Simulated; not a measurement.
**Geometry relaxation, with input and output: BNH2**

System: BNH2.
Method: wB97X-V/def2-SVP, RKS.

Figures and captions count atoms from 1; the log counts them from 0 in places.

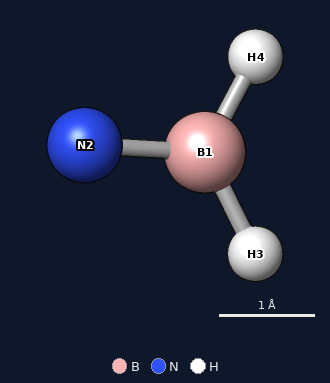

**Figure 1.** The structure as given in the input (ball-and-stick view, seen at a tilt; atoms are numbered from 1 in the order of the input). Bond lengths as drawn: B–H 1.20 Å and B–N 1.36 Å.

Key numbers:

| quantity | value |
| --- | --- |
| outcome | converged |
| total energy | −80.713505 hartree |
| basis functions | 38 |
| largest force | 0.001 eV/Å |
| SCF solution under orbital rotations | stable |
| dipole moment | 0.23 D |
| hardware | 1 thread of Arm Neoverse V1, 24 GiB of memory available, shared host |
| wall time | 51 s |
| peak memory | 0.12 GiB |

Input file:
```yaml
crystal:
  periodic: [false, false, false]
  atoms:
    - symbol: B
      position_ang: [-0.480500, 1.089800, 0.570900]
    - symbol: "N"
      position_ang: [0.018600, -0.008400, -0.066500]
    - symbol: H
      position_ang: [0.284400, 1.897100, 1.009900]
    - symbol: H
      position_ang: [-1.666300, 1.214200, 0.659800]
basis:
  gaussian:
    orbitals: def2-SVP
magnetization:
  spin_polarized: false
total_charge: 0
relax: {}
hamiltonian:
  xc: {name: wB97X-V}
```

Launched with:
```bash
dft run molecule.yaml --threads 1 --pin off --max-ram 3480MiB --events-out events.jsonl --progress --plain --runs-dir runs
```

Output:
```
The last accepted step is kept in runs//last_step.txt (removed where the run ends without a failure and the disk answers)
Functional definition: wB97X-V
  name "wB97X-V"
  parameter omega = 0.3/bohr
  parameter cx = 0.167
  parameter cx1 = 0.603
  parameter cx2 = 1.194
  parameter css0 = 0.556
  parameter css1 = -0.257
  parameter cos0 = 1.219
  parameter cos1 = -1.850
  parameter b = 6.0
  parameter c = 0.01
  exchange = spin_sum(e_x_unif_sr(omega)*poly(b97_u_x, 1 - cx, cx1, cx2)) + cx*exact_x_sr(omega) + exact_x_lr(omega)
  correlation = spin_sum(e_c_pw_same_spin*poly(b97_u_same, css0, css1))
      + integral(e_c_pw_opposite_spin*poly(b97_u_opposite, cos0, cos1)) + vv10(b, c)
431 factors; integrals over basis functions are off by at most 3.9e-4 eV
118 factors; integrals over basis functions are off by at most 1.4e-6 eV
mean field evaluation 1: about -2191.1331 eV, gradient 2.3e1 eV
mean field evaluation 2: about -2190.9045 eV, gradient 2.8e1 eV
mean field evaluation 4: about -2192.7791 eV, gradient 8.0e-1 eV
mean field evaluation 8: about -2192.7867 eV, gradient 9.9e-3 eV
mean field evaluation 16: about -2192.7867 eV, gradient 3.2e-5 eV
mean field -2192.78672784 eV, -80.5834259239 hartree, gradient 3.2e-5 eV, S^2 0.000000; 0 other end points of the search recorded, 0 dependent functions left out
the calculation of the forces begins
reference -2192.78672666 eV, -80.5834258804 hartree; 7, 7 occupied and 31, 31 virtual orbitals, 431 factors
relax step   1: F+E_penalty+E_count = -2192.78672784 eV  Δ(F+E_penalty+E_count) = +0.000e0 eV  max|allowed force component| = 2.036e0 eV/Å  Δτ_max = 0.0000 Å  (27 SCF iters, accepted)
these checks for a lower state are left out or cut short: starts, cluster_reference, orbital_swaps, neighbouring_geometries, increment
431 factors; integrals over basis functions are off by at most 4.0e-4 eV
118 factors; integrals over basis functions are off by at most 1.3e-6 eV
mean field -2192.85683843 eV, -80.5860024406 hartree, gradient 5.5e-5 eV, S^2 0.000000; 0 other end points of the search recorded, 0 dependent functions left out
[... from here on the field's lines of each further geometry are left out, up to the last ...]
relax step   2: F+E_penalty+E_count = -2192.85683843 eV  Δ(F+E_penalty+E_count) = -7.011e-2 eV  max|allowed force component| = 7.068e-1 eV/Å  Δτ_max = 0.0325 Å  (27 SCF iters, accepted)
relax step   3: F+E_penalty+E_count = -2192.86396265 eV  Δ(F+E_penalty+E_count) = -7.124e-3 eV  max|allowed force component| = 3.529e-1 eV/Å  Δτ_max = 0.0308 Å  (27 SCF iters, accepted)
relax step   4: F+E_penalty+E_count = -2192.86773894 eV  Δ(F+E_penalty+E_count) = -3.776e-3 eV  max|allowed force component| = 2.448e-2 eV/Å  Δτ_max = 0.0234 Å  (28 SCF iters, accepted)
relax step   5: F+E_penalty+E_count = -2192.86775031 eV  Δ(F+E_penalty+E_count) = -1.138e-5 eV  max|allowed force component| = 1.838e-2 eV/Å  Δτ_max = 0.0006 Å  (22 SCF iters, accepted)
relax step   6: F+E_penalty+E_count = -2192.86775959 eV  Δ(F+E_penalty+E_count) = -9.280e-6 eV  max|allowed force component| = 7.733e-3 eV/Å  Δτ_max = 0.0007 Å  (22 SCF iters, accepted)
relax step   7: F+E_penalty+E_count = -2192.86779007 eV  Δ(F+E_penalty+E_count) = -3.048e-5 eV  max|allowed force component| = 3.564e-2 eV/Å  Δτ_max = 0.0023 Å  (27 SCF iters, accepted)
relax step   8: F+E_penalty+E_count = -2192.86789259 eV  Δ(F+E_penalty+E_count) = -1.025e-4 eV  max|allowed force component| = 7.018e-2 eV/Å  Δτ_max = 0.0033 Å  (26 SCF iters, accepted)
relax step   9: F+E_penalty+E_count = -2192.86828032 eV  Δ(F+E_penalty+E_count) = -3.877e-4 eV  max|allowed force component| = 1.378e-1 eV/Å  Δτ_max = 0.0064 Å  (28 SCF iters, accepted)
relax step  10: F+E_penalty+E_count = -2192.86978993 eV  Δ(F+E_penalty+E_count) = -1.510e-3 eV  max|allowed force component| = 2.752e-1 eV/Å  Δτ_max = 0.0128 Å  (29 SCF iters, accepted)
relax step  11: F+E_penalty+E_count = -2192.87603863 eV  Δ(F+E_penalty+E_count) = -6.249e-3 eV  max|allowed force component| = 5.695e-1 eV/Å  Δτ_max = 0.0266 Å  (29 SCF iters, accepted)
relax step  12: F+E_penalty+E_count = -2192.90559534 eV  Δ(F+E_penalty+E_count) = -2.956e-2 eV  max|allowed force component| = 1.243e0 eV/Å  Δτ_max = 0.0608 Å  (32 SCF iters, accepted)
relax step  13: F+E_penalty+E_count = -2193.05513765 eV  Δ(F+E_penalty+E_count) = -1.495e-1 eV  max|allowed force component| = 2.113e0 eV/Å  Δτ_max = 0.1747 Å  (34 SCF iters, accepted)
relax step  14: F+E_penalty+E_count = -2193.40807384 eV  Δ(F+E_penalty+E_count) = -3.529e-1 eV  max|allowed force component| = 3.395e0 eV/Å  Δτ_max = 0.1958 Å  (31 SCF iters, accepted)
relax step  15: F+E_penalty+E_count = -2194.46970245 eV  Δ(F+E_penalty+E_count) = -1.062e0 eV  max|allowed force component| = 3.384e0 eV/Å  Δτ_max = 0.1947 Å  (30 SCF iters, accepted)
relax step  16: F+E_penalty+E_count = -2194.42467699 eV  Δ(F+E_penalty+E_count) = +4.503e-2 eV  max|allowed force component| = 8.360e0 eV/Å  Δτ_max = 0.1948 Å  (29 SCF iters, rejected (line search))
relax step  17: F+E_penalty+E_count = -2194.95958316 eV  Δ(F+E_penalty+E_count) = -4.899e-1 eV  max|allowed force component| = 1.801e0 eV/Å  Δτ_max = 0.0942 Å  (28 SCF iters, accepted)
relax step  18: F+E_penalty+E_count = -2195.20287800 eV  Δ(F+E_penalty+E_count) = -2.433e-1 eV  max|allowed force component| = 1.013e0 eV/Å  Δτ_max = 0.0980 Å  (28 SCF iters, accepted)
relax step  19: F+E_penalty+E_count = -2195.42767236 eV  Δ(F+E_penalty+E_count) = -2.248e-1 eV  max|allowed force component| = 8.196e-1 eV/Å  Δτ_max = 0.1475 Å  (29 SCF iters, accepted)
relax step  20: F+E_penalty+E_count = -2195.66781524 eV  Δ(F+E_penalty+E_count) = -2.401e-1 eV  max|allowed force component| = 1.285e0 eV/Å  Δτ_max = 0.1917 Å  (28 SCF iters, accepted)
relax step  21: F+E_penalty+E_count = -2195.86166710 eV  Δ(F+E_penalty+E_count) = -1.939e-1 eV  max|allowed force component| = 1.872e0 eV/Å  Δτ_max = 0.1958 Å  (29 SCF iters, accepted)
relax step  22: F+E_penalty+E_count = -2196.21926172 eV  Δ(F+E_penalty+E_count) = -3.576e-1 eV  max|allowed force component| = 4.493e-1 eV/Å  Δτ_max = 0.2000 Å  (29 SCF iters, accepted)
relax step  23: F+E_penalty+E_count = -2196.32139850 eV  Δ(F+E_penalty+E_count) = -1.021e-1 eV  max|allowed force component| = 1.014e0 eV/Å  Δτ_max = 0.1936 Å  (28 SCF iters, accepted)
relax step  24: F+E_penalty+E_count = -2196.32096444 eV  Δ(F+E_penalty+E_count) = +4.341e-4 eV  max|allowed force component| = 7.630e-1 eV/Å  Δτ_max = 0.0229 Å  (24 SCF iters, rejected (line search))
relax step  25: F+E_penalty+E_count = -2196.32575366 eV  Δ(F+E_penalty+E_count) = -4.355e-3 eV  max|allowed force component| = 1.897e-1 eV/Å  Δτ_max = 0.0112 Å  (24 SCF iters, accepted)
relax step  26: F+E_penalty+E_count = -2196.32633671 eV  Δ(F+E_penalty+E_count) = -5.831e-4 eV  max|allowed force component| = 1.325e-2 eV/Å  Δτ_max = 0.0098 Å  (24 SCF iters, accepted)
the calculation of the forces begins
reference -2196.32637173 eV, -80.7135054376 hartree; 7, 7 occupied and 31, 31 virtual orbitals, 431 factors
relax step  27: F+E_penalty+E_count = -2196.32637301 eV  Δ(F+E_penalty+E_count) = -3.630e-5 eV  max|allowed force component| = 8.085e-4 eV/Å  Δτ_max = 0.0031 Å  (21 SCF iters, accepted)
```

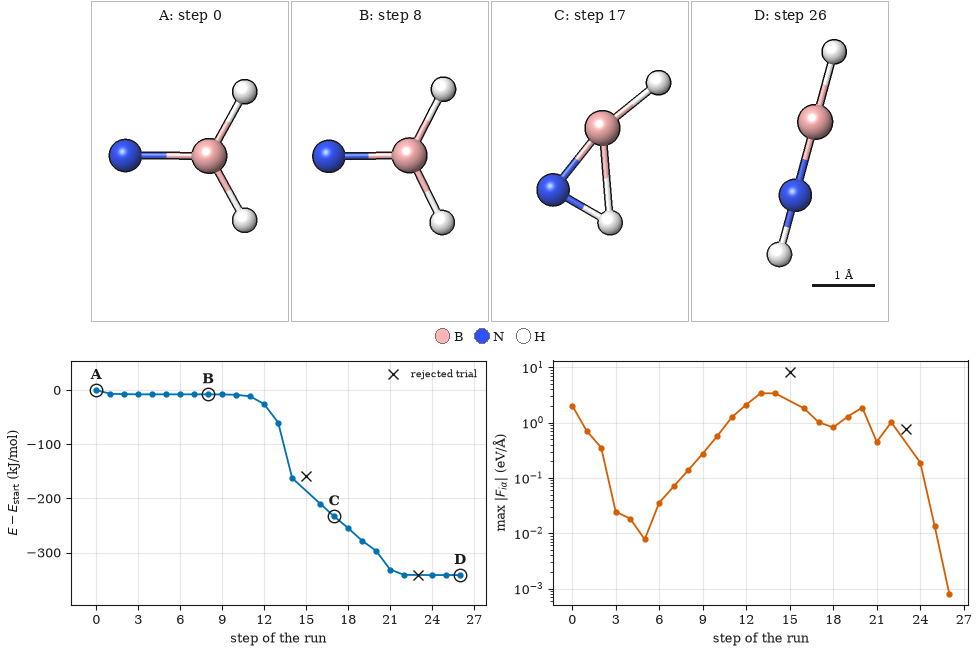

**Figure 2.** Frames of the relaxation (ball-and-stick view, seen at a tilt) above the curves, on which the letters mark them (the first geometry is step 0 here and step 1 in the log).

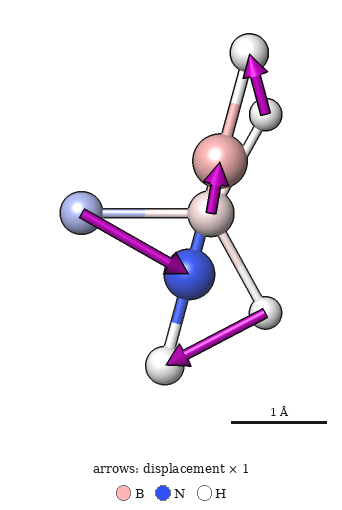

**Figure 3.** Start (faint) and end (solid) with the displacements as pink arrows, at true length (ball-and-stick view, seen at a tilt). The two geometries are laid on each other by the best rigid fit. The atom that moves furthest after the best rigid fit is N2 (1.31 Å). By element the largest moves are N 1.31 Å, H 1.20 Å, B 0.56 Å. Among the contacts that change: N2–H3 2.205 → 1.000 Å, B1–H3 1.196 → 2.240 Å, B1–N2 1.364 → 1.241 Å, B1–H4 1.196 → 1.185 Å. New bonds form: N2–H3 (2.20 → 1.00 Å). Bonds break: B1–H3 (1.20 → 2.24 Å). Among the angles that change: N2–B1–H4 118.8° → 180.0°. Over 26 geometry steps the energy falls by 341.5 kJ/mol. Largest force component: 2 eV/Å at the start, 0.00081 eV/Å at the end. The line search rejected the trial steps at points 15, 23 (counted from 0) and went back. (Atoms are counted from 1 in the order of the input.)

```
431 factors; integrals over basis functions are off by at most 1.0e-3 eV
118 factors; integrals over basis functions are off by at most 4.5e-6 eV
mean field -2196.32637301 eV, -80.7135054846 hartree, gradient 1.8e-5 eV, S^2 0.000000; 1 other end points of the search recorded, 0 dependent functions left out
the calculation of the forces begins
reference -2196.32637173 eV, -80.7135054376 hartree; 7, 7 occupied and 31, 31 virtual orbitals, 431 factors
Total energy: -2196.32637173 eV, -80.7135054376 hartree
Atom 0 at    -1.034845     1.043529     0.539214 Å, force     0.000414     0.000225    -0.000189 eV/Å
Atom 1 at     0.205592     1.053228     0.548900 Å, force    -0.000343     0.000713    -0.000809 eV/Å
Atom 2 at     1.205115     1.061559     0.556136 Å, force    -0.000453    -0.000587     0.000634 eV/Å
Atom 3 at    -2.219662     1.034385     0.529849 Å, force     0.000382    -0.000350     0.000363 eV/Å
Dipole moment:     0.048735     0.000537     0.000208 e Å
```

Trajectory as extended XYZ (Å, eV, eV/Å), 27 frames, from step=1 to step=27:
```
4
Properties=species:S:1:pos:R:3:forces:R:3 step=1 energy=-2192.78673
B    -0.4805    1.0898    0.5709    0.9299  -2.0364  -1.2088
N     0.0186   -0.0084   -0.0665   -0.8875   1.9501   1.1402
H     0.2844    1.8971    1.0099    0.3871   0.1861   0.1075
H    -1.6663    1.2142    0.6598   -0.4295  -0.0997  -0.0389
4
Properties=species:S:1:pos:R:3:forces:R:3 step=2 energy=-2192.85684
B    -0.4796    1.0932    0.5594    0.2906  -0.6786  -0.2982
N     0.0068    0.0159   -0.0484   -0.3144   0.7068   0.3742
H     0.3093    1.8900    1.0101    0.1334   0.0283  -0.0163
H    -1.6803    1.1936    0.6530   -0.1096  -0.0565  -0.0598
4
Properties=species:S:1:pos:R:3:forces:R:3 step=3 energy=-2192.86396
B    -0.4798    1.0796    0.5869   -0.1234   0.3529  -0.0059
N    -0.0014    0.0387   -0.0464    0.0811  -0.1996  -0.0591
H     0.3266    1.8900    0.9977   -0.0016  -0.0848   0.0283
H    -1.6891    1.1844    0.6359    0.0439  -0.0685   0.0367
4
Properties=species:S:1:pos:R:3:forces:R:3 step=4 energy=-2192.86774
B    -0.4835    1.0972    0.5720    0.0087  -0.0245  -0.0157
N    -0.0026    0.0387   -0.0386   -0.0031   0.0104   0.0065
H     0.3336    1.8826    1.0019    0.0106   0.0110   0.0067
H    -1.6913    1.1742    0.6388   -0.0161   0.0030   0.0026
4
Properties=species:S:1:pos:R:3:forces:R:3 step=5 energy=-2192.86775
B    -0.4836    1.0972    0.5718    0.0042  -0.0184  -0.0110
N    -0.0023    0.0386   -0.0386   -0.0032   0.0124   0.0073
H     0.3340    1.8827    1.0020    0.0025   0.0031   0.0019
H    -1.6919    1.1742    0.6388   -0.0035   0.0029   0.0019
4
Properties=species:S:1:pos:R:3:forces:R:3 step=6 energy=-2192.86776
B    -0.4838    1.0967    0.5715   -0.0077   0.0022   0.0017
N    -0.0017    0.0388   -0.0385    0.0071  -0.0039  -0.0024
H     0.3338    1.8825    1.0019    0.0026  -0.0008  -0.0006
H    -1.6920    1.1747    0.6392   -0.0020   0.0025   0.0014
4
Properties=species:S:1:pos:R:3:forces:R:3 step=7 energy=-2192.86779
B    -0.4848    1.0957    0.5706   -0.0356   0.0332   0.0226
N     0.0005    0.0392   -0.0381    0.0260  -0.0244  -0.0153
H     0.3335    1.8815    1.0015    0.0018  -0.0119  -0.0079
H    -1.6930    1.1763    0.6402    0.0079   0.0032   0.0005
4
Properties=species:S:1:pos:R:3:forces:R:3 step=8 energy=-2192.86789
B    -0.4864    1.0945    0.5695   -0.0702   0.0630   0.0438
N     0.0036    0.0400   -0.0376    0.0500  -0.0457  -0.0288
H     0.3331    1.8798    1.0007    0.0043  -0.0229  -0.0155
H    -1.6942    1.1784    0.6416    0.0159   0.0056   0.0005
4
Properties=species:S:1:pos:R:3:forces:R:3 step=9 energy=-2192.86828
B    -0.4895    1.0921    0.5674   -0.1378   0.1207   0.0845
N     0.0098    0.0416   -0.0366    0.0969  -0.0860  -0.0544
H     0.3325    1.8765    0.9991    0.0090  -0.0448  -0.0303
H    -1.6966    1.1825    0.6442    0.0319   0.0101   0.0001
4
Properties=species:S:1:pos:R:3:forces:R:3 step=10 energy=-2192.86979
B    -0.4957    1.0873    0.5632   -0.2752   0.2318   0.1636
N     0.0220    0.0450   -0.0344    0.1904  -0.1596  -0.1013
H     0.3313    1.8699    0.9959    0.0189  -0.0892  -0.0603
H    -1.7014    1.1906    0.6494    0.0659   0.0170  -0.0020
4
Properties=species:S:1:pos:R:3:forces:R:3 step=11 energy=-2192.87604
B    -0.5084    1.0771    0.5540   -0.5695   0.4435   0.3178
N     0.0472    0.0522   -0.0297    0.3805  -0.2804  -0.1797
H     0.3286    1.8560    0.9894    0.0428  -0.1854  -0.1246
H    -1.7112    1.2074    0.6604    0.1462   0.0222  -0.0135
4
Properties=species:S:1:pos:R:3:forces:R:3 step=12 energy=-2192.90560
B    -0.5372    1.0524    0.5315   -1.2429   0.8077   0.6046
N     0.1041    0.0700   -0.0180    0.7511  -0.3680  -0.2472
H     0.3215    1.8238    0.9747    0.1125  -0.4221  -0.2789
H    -1.7322    1.2465    0.6859    0.3792  -0.0176  -0.0785
4
Properties=species:S:1:pos:R:3:forces:R:3 step=13 energy=-2193.05514
B    -0.6175    0.9722    0.4578   -2.1126   0.7580   0.8488
N     0.2651    0.1263    0.0199    0.3959   0.9762   0.4506
H     0.2939    1.7303    0.9336    0.3936  -1.1567  -0.7203
H    -1.7853    1.3639    0.7628    1.3230  -0.5774  -0.5791
4
Properties=species:S:1:pos:R:3:forces:R:3 step=14 energy=-2193.40807
B    -0.7126    0.9095    0.3897   -0.4169  -0.3423   0.6307
N     0.4070    0.2394    0.0935   -2.3880   3.3955   1.5857
H     0.3063    1.6006    0.8720    0.8930  -1.8690  -1.0812
H    -1.8445    1.4432    0.8189    1.9119  -1.1842  -1.1352
4
Properties=species:S:1:pos:R:3:forces:R:3 step=15 energy=-2194.46970
B    -0.7855    0.9052    0.3795    0.3375  -1.1156   0.1958
N     0.4403    0.4029    0.1939   -3.3840   3.1778   1.3031
H     0.3632    1.4618    0.7901    1.7606  -1.2449  -0.5867
H    -1.8619    1.4228    0.8106    1.2859  -0.8174  -0.9122
4
Properties=species:S:1:pos:R:3:forces:R:3 step=16 energy=-2194.42468 accepted=F
B    -0.8491    0.9067    0.3894    0.4240  -1.0665  -0.0827
N     0.4006    0.5707    0.2846   -3.0619  -7.1890  -4.5136
H     0.4754    1.3509    0.7292    3.0122   8.3601   4.9179
H    -1.8707    1.3644    0.7709   -0.3742  -0.1046  -0.3216
4
Properties=species:S:1:pos:R:3:forces:R:3 step=17 energy=-2194.95958
B    -0.8131    0.8918    0.3940   -1.8011   0.1162   0.4454
N     0.3766    0.4682    0.2173    0.3809   1.2854   0.5675
H     0.4423    1.4476    0.7869    1.1609  -1.0342  -0.5399
H    -1.8496    1.3851    0.7760    0.2594  -0.3674  -0.4730
4
Properties=species:S:1:pos:R:3:forces:R:3 step=18 energy=-2195.20288
B    -0.8633    0.8759    0.4160    0.2571  -0.2370   0.0067
N     0.3626    0.5237    0.2308   -0.7929   0.6257   0.2864
H     0.5370    1.4237    0.7784    1.0133  -0.2332  -0.1217
H    -1.8801    1.3695    0.7489   -0.4776  -0.1555  -0.1715
4
Properties=species:S:1:pos:R:3:forces:R:3 step=19 energy=-2195.42767
B    -0.9029    0.8913    0.4339    0.5786  -0.2156  -0.0467
N     0.3295    0.5692    0.2530   -0.8196   0.5854   0.3071
H     0.6830    1.4051    0.7684    0.8156  -0.2570  -0.1497
H    -1.9534    1.3271    0.7188   -0.5746  -0.1129  -0.1107
4
Properties=species:S:1:pos:R:3:forces:R:3 step=20 energy=-2195.66781
B    -0.9345    0.9039    0.4525   -1.2851   0.4639   0.2811
N     0.2945    0.6374    0.2866    0.4013   0.9510   0.6031
H     0.8708    1.3713    0.7501    0.2119  -0.8614  -0.5421
H    -2.0746    1.2801    0.6849    0.6719  -0.5536  -0.3421
4
Properties=species:S:1:pos:R:3:forces:R:3 step=21 energy=-2195.86167
B    -1.0003    0.9357    0.4679    0.3702   0.1542   0.1166
N     0.2426    0.7290    0.3419    1.2776   1.8723   1.1919
H     1.0575    1.3196    0.7216   -1.5828  -1.7286  -1.1094
H    -2.1436    1.2084    0.6426   -0.0651  -0.2978  -0.1990
4
Properties=species:S:1:pos:R:3:forces:R:3 step=22 energy=-2196.21926
B    -1.0255    0.9882    0.4975    0.2977   0.0594   0.0730
N     0.2173    0.8981    0.4456   -0.2040   0.4493   0.2841
H     1.1583    1.1860    0.6411    0.1005  -0.3401  -0.2277
H    -2.1939    1.1204    0.5899   -0.1943  -0.1685  -0.1294
4
Properties=species:S:1:pos:R:3:forces:R:3 step=23 energy=-2196.32140
B    -1.0367    1.0467    0.5377   -0.2904  -0.0085   0.0040
N     0.1989    1.0616    0.5477    1.0139  -0.0247   0.0104
H     1.2097    1.0552    0.5580   -0.5693   0.0241  -0.0088
H    -2.2157    1.0292    0.5307   -0.1542   0.0091  -0.0056
4
Properties=species:S:1:pos:R:3:forces:R:3 step=24 energy=-2196.32096 accepted=F
B    -1.0382    1.0410    0.5318    0.6754   0.0218   0.0156
N     0.2116    1.0519    0.5312   -0.7630  -0.0074   0.0562
H     1.2117    1.0633    0.5712   -0.0616  -0.0053  -0.0455
H    -2.2289    1.0365    0.5399    0.1492  -0.0091  -0.0263
4
Properties=species:S:1:pos:R:3:forces:R:3 step=25 energy=-2196.32575
B    -1.0355    1.0458    0.5350   -0.0260  -0.0084   0.0082
N     0.2048    1.0567    0.5396    0.1897  -0.0079   0.0335
H     1.2075    1.0584    0.5643   -0.1722   0.0085  -0.0277
H    -2.2206    1.0318    0.5352    0.0085   0.0079  -0.0139
4
Properties=species:S:1:pos:R:3:forces:R:3 step=26 energy=-2196.32634
B    -1.0347    1.0424    0.5384   -0.0124   0.0026   0.0018
N     0.2056    1.0506    0.5473    0.0006   0.0090   0.0042
H     1.2048    1.0638    0.5576    0.0133  -0.0072  -0.0035
H    -2.2195    1.0359    0.5309   -0.0015  -0.0044  -0.0025
4
Properties=species:S:1:pos:R:3:forces:R:3 step=27 energy=-2196.32637
B    -1.0348    1.0435    0.5392    0.0004   0.0002  -0.0002
N     0.2056    1.0532    0.5489   -0.0003   0.0007  -0.0008
H     1.2051    1.0616    0.5561   -0.0005  -0.0006   0.0006
H    -2.2197    1.0344    0.5298    0.0004  -0.0003   0.0004
```
